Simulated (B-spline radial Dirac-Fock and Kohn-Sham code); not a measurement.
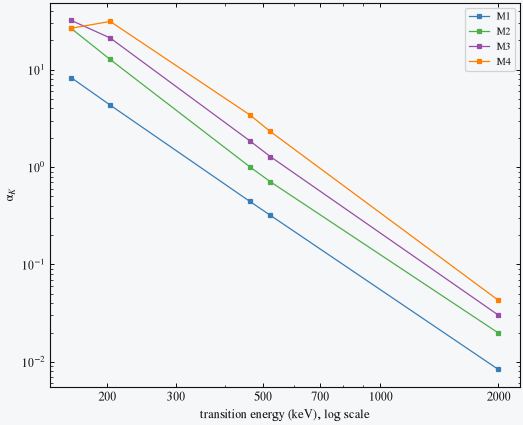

K-shell internal conversion coefficients against transition energy, at the marked points and joined by straight lines (also across edges). It refers to einsteinium (Z = 99). Method: a Dirac–Hartree–Slater potential of the neutral atom, no hole, surface-current nucleus (computed with a B-spline radial code).

> How do the multipoles rank at 2000 keV?

M4 (0.0429), M3 (0.0302), M2 (0.0198), M1 (0.00836).

> Above what energy does an M1 transition emit more photons than K-shell conversion electrons?

Between 204 and 464 keV, where α drops through 1.
